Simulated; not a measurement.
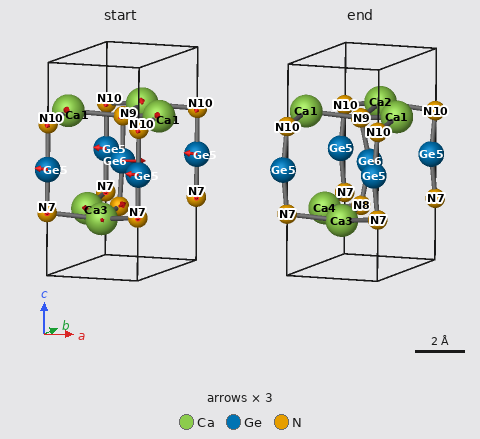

The structure of a crystal of Ca₂GeN₂ (a generated structure, set up in P1) (coarse preliminary run) before (left) and after (right) a relaxation, at one scale. The red arrows give the displacements (the part carried along by the change of the cell is left out), magnified 3 times.

Style: ball-and-stick. Shown: the cell of the calculation, slightly off an axis.

Computed with an electronic-structure code, DFT PBE, scalar-relativistic, plane waves, PAW.

Input
```yaml
crystal:
  lattice:
    - [3.9893645778, 0.025288877, -0.0206111341]
    - [0.0438016197, 6.8476170606, 0.0755375583]
    - [-0.0456076595, 0.0965024218, 8.8665921976]
  atoms:
    - { symbol: Ca, position: [1.0029777007, 0.343582678, 0.7397009284] }
    - { symbol: Ca, position: [0.4998257954, 0.8357794724, 0.7373634048] }
    - { symbol: Ca, position: [0.4917590898, 0.1654916081, 0.2621700662] }
    - { symbol: Ca, position: [0.0133428909, 0.6685570741, 0.2498657515] }
    - { symbol: Ge, position: [1.0010197886, 5.16181e-05, 0.4973534605] }
    - { symbol: Ge, position: [0.5043549059, 0.4967120431, 0.502587113] }
    - { symbol: "N", position: [1.0004189238, -0.0034805568, 0.2958501328] }
    - { symbol: "N", position: [0.4802812737, 0.4886630331, 0.2898555576] }
    - { symbol: "N", position: [0.5055418581, 0.5017185439, 0.7133185798] }
    - { symbol: "N", position: [0.0004777732, 1.0029244861, 0.7119350053] }
basis:
  ecutwfc: 420
kpoints:
  mp_grid: { grid: [6, 4, 4] }
hamiltonian:
  xc: pbe
scf:
  occupations: { method: gaussian, width: 0.2 }
  lower_state_search: "off"
output:
  forces: true
  stress: true
  eigenvalues: true
relax:
  adjacent_minimum: "off"
  f_tol: 0.025
  max_steps: 60
  cell: { stress_tol: 0.25 }
```

Run as
```bash
dft run input.yaml --threads 1 --pin off --max-ram 2560MiB --backend cpu --events-out ev --progress --plain --runs-dir out
```

What changed between the two?

Answer. The run was cut off at its time limit before the relaxation converged, so the last structure is only a point on the way. After 3 geometry steps the energy has fallen by 48.9 meV per atom. Largest force component: 1.8 eV/Å at the start, 0.68 eV/Å at the end. The pressure goes from 0.66 to 0.09 GPa. The largest move relative to the cell is that of Ge6, 0.34 Å along [3 1 0]. Largest moves by element: Ge 0.34 Å, N 0.14 Å, Ca 0.13 Å. The drawn cell changes as follows: a 3.989 → 4.002 Å (+0.3 %), b 6.848 → 6.899 Å (+0.7 %), c 8.867 → 8.788 Å (−0.9 %), α 88.7° → 88.3°, β 90.6° → 90.9°, γ 89.3° → 90.4°; the volume changes by +0.1 %. Near-neighbour distances that change, for instance: Ca4–Ge6 3.251 → 2.940 Å, Ca4–N8 2.496 → 2.311 Å, Ca3–N8 2.232 → 2.357 Å, Ca4–N8 (another image) 2.241 → 2.350 Å. Among the angles between lasting bonds that change: N8–Ge6–N9 177.2° → 157.5°, Ca1–N9–Ge6 95.1° → 109.8°, N7–Ge5–N10 179.8° → 168.9°. The space group stays P1 (No. 1). Cost: 5.6 min on 1 thread of AMD EPYC 7R43 64-Core Processor (Zen 3) (shared host), peak memory 0.79 GiB.
